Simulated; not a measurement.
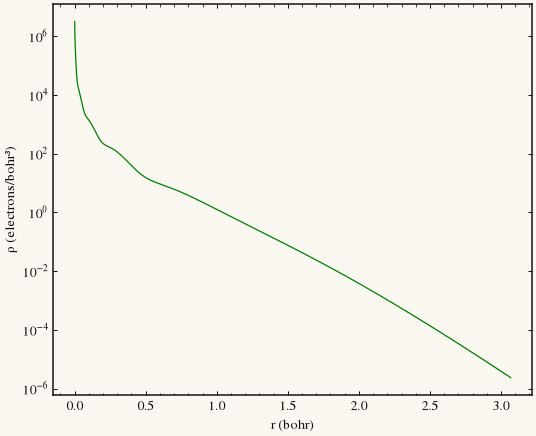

The Am¹⁵⁺ ion; electrons: [Xe] 4f14 5d10 6s2. All numbers are computed, not measured: scalar-relativistic Kohn-Sham, PBE, spin-polarised, spherical densities, finite nucleus (the in-house radial solver).

```
Z 95
configuration [Hg] 6p0 7s0
relativity scalar-relativistic
functional pbe,pbe
spin polarised
nucleus finite rms 5.9048 fm
c 137.035999084
```

The plot shows the electron density ρ(r) on a logarithmic scale.

Describe it and give its main numbers.

The density falls from 3.2×10⁶ electrons/bohr³ at the inner end (r = 0.00053 bohr) to 0.001 at r = 2.21 bohr, a common measure of the size of an atom or ion. The highest occupied orbital, 6s (⟨r⟩ = 1.18 bohr, −280.2 eV), is also the most diffuse and sets the fall-off far out: over the last part drawn ln ρ falls by 7.1 per bohr, against 2√(−2ε) = 9.1 for the pure exponential. The steps in the slope mark the shells; the radial density has its minima at 0.016, 0.071 and 0.20 bohr.

Time and hardware: the run behind this took 0.23 s of wall time on one thread (processor not recorded).
